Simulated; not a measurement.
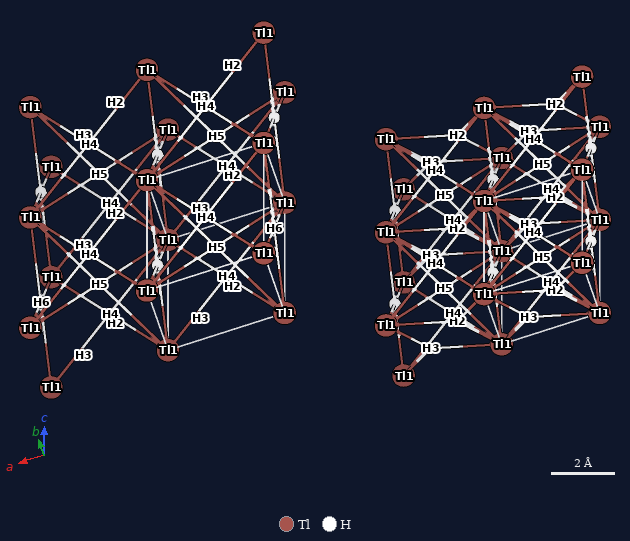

Two geometries of solid TlH₅ (a generated structure, set up in P6/mmm) (coarse preliminary run), drawn at one scale. One is the start of a relaxation, the other its converged end. A ball-and-stick model of the cell of the calculation, repeated 2 × 1 × 2 with one cell outlined, seen from a free direction.

Method: DFT PBE, scalar-relativistic, plane waves, PAW. (plane-wave cutoff 420 eV; k-point mesh 6 × 6 × 4; occupations gaussian; smearing width 0.1 eV; no spin polarisation; cell and atoms relaxed; force threshold 0.04 eV/Å; at most 70 steps)

Q: Which of the two is the end point?

A: The right one is the relaxed one. After 8 accepted moves (11 points after the start) the energy has fallen by 255 meV per atom. All forces vanish by symmetry, so only the cell relaxes. The pressure goes from −9.36 to −0.20 GPa. The line search rejected the trial steps at points 7, 9 of the run, counted from 0. At 1 point the geometry stayed and the basis and grid were re-selected for the new cell (energy shift of 1.5 meV per atom at most each time). The atoms keep their places relative to the cell (all moves are under 0.005 Å). The volume changes by −40.4 %, with a = b 4.767 → 4.005 Å (−16.0 %), c 3.879 → 3.274 Å (−15.6 %). Near-neighbour distances that change, for instance: Tl1–H4 3.073 → 2.586 Å, Tl1–H2 2.752 → 2.312 Å. The space group stays P6/mmm (No. 191). Cost: 17 s on 1 thread of Arm Neoverse V1, on a shared host, peak memory 0.32 GiB.

Limits of the set-up: the k-point mesh may be coarse for a cell with partly filled bands.
